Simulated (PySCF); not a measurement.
Run report: CH$_{4}$F$_{2}$Si, NMR shielding calculation

CH$_{4}$F$_{2}$Si, computed with GIAO PBE0/Sadlej pVTZ NMR shielding, non-relativistic, IEF-PCM benzene (PySCF 2.14.0).

The geometry comes from this level: GFN2-xTB. It belongs to a series of runs on one base structure; here: solvent benzene; PBE0/Sadlej pVTZ; damp 0.3. Figures and captions count atoms from 1; the log counts them from 0 in places.

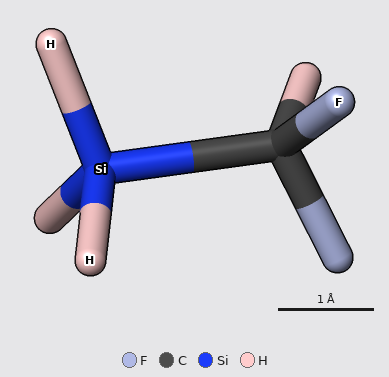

The structure (stick view, seen at a tilt). Bond lengths as drawn: C–F 1.36 Å, C–H 1.10 Å, C–Si 1.94 Å and H–Si 1.46 Å.

**Input file**
```
{"job": {"kind": "nmr", "xc": "PBE0", "basis": "Sadlej pVTZ", "solvent": "benzene", "pop": false, "scf": {"damp": 0.3}}, "charge": 0, "multiplicity": 1}
F     -1.387802     1.036972    -0.762962
C     -0.936102     0.026119     0.032971
F     -1.435196    -1.124686    -0.501860
Si     1.000974    -0.014880     0.043547
H     -1.421545     0.154788     1.011066
H      1.358338    -1.149030     0.891068
H      1.412349     1.269425     0.603628
H      1.418040    -0.189295    -1.342024
```

The first line tells a small driver script what to run in PySCF; the rest is the geometry in Å.

Hardware: 1 CPU thread, shared host.

Launched with:
```bash
OMP_NUM_THREADS=1 python <driver script> task.json out
```

**Output**
```
final grid: 67832 points
cycle   1  E = -529.3236781281  dE =  2.523e-01  |g| = 5.922e-01  |ddm| = 5.101e+00
cycle   2  E = -529.2528683879  dE =  7.081e-02  |g| = 8.917e-01  |ddm| = 1.434e+00
cycle   3  E = -529.3843586120  dE = -1.315e-01  |g| = 2.822e-02  |ddm| = 8.584e-01
cycle   4  E = -529.3844926176  dE = -1.340e-04  |g| = 6.549e-03  |ddm| = 6.058e-02
cycle   5  E = -529.3844998501  dE = -7.232e-06  |g| = 1.495e-03  |ddm| = 1.517e-02
cycle   6  E = -529.3845003795  dE = -5.294e-07  |g| = 3.976e-04  |ddm| = 4.035e-03
cycle   7  E = -529.3845004206  dE = -4.103e-08  |g| = 9.369e-05  |ddm| = 9.413e-04
cycle   8  E = -529.3845004228  dE = -2.233e-09  |g| = 1.359e-05  |ddm| = 2.057e-04
cycle   9  E = -529.3845004228  dE = -3.558e-11  |g| = 5.385e-06  |ddm| = 2.975e-05
converged SCF energy = -529.3845004228

GIAO shielding tensors (ppm)
atom      isotropic    diamagn.    paramagn.     s11        s22        s33       span
  0 F      326.897     456.865    -129.968    194.652    323.847    462.193    267.541
  1 C       67.037     205.175    -138.139     42.219     72.362     86.529     44.310
  2 F      326.879     456.882    -130.003    194.559    323.844    462.235    267.676
  3 Si     429.867     901.104    -471.237    412.156    422.709    454.738     42.582
  4 H       25.103      30.126      -5.023     23.120     25.109     27.081      3.961
  5 H       27.811      35.296      -7.485     24.905     25.925     32.603      7.698
  6 H       27.809      35.273      -7.464     24.904     25.921     32.603      7.698
  7 H       27.840      36.594      -8.753     25.090     26.284     32.147      7.057
```

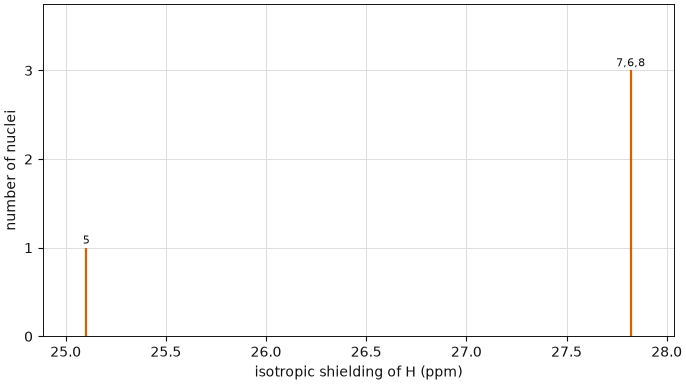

Isotropic shieldings of the hydrogen nuclei in this fixed geometry, labelled by atom number; shielding grows to the right, so chemical shift grows to the left. The least shielded is H5 (25.1 ppm), the most shielded H8 (27.8 ppm).

**Key numbers**

```json
{"quantity": "outcome", "value": "converged"}
{"quantity": "total energy", "value": "−529.384500 hartree"}
{"quantity": "HOMO", "value": "−8.59 eV"}
{"quantity": "LUMO", "value": "−0.05 eV"}
{"quantity": "dipole moment", "value": "2.35 D"}
{"quantity": "isotropic shielding, F", "value": "326.9 ppm"}
{"quantity": "isotropic shielding, C", "value": "67.0 ppm"}
{"quantity": "isotropic shielding, Si", "value": "429.9 ppm"}
{"quantity": "isotropic shielding, H", "value": "25.1 to 27.8 ppm"}
{"quantity": "wall time", "value": "24 s"}
{"quantity": "peak memory", "value": "0.65 GiB"}
```

Settings chosen away from the usual ones: solvent benzene; PBE0/Sadlej pVTZ; damp 0.3.
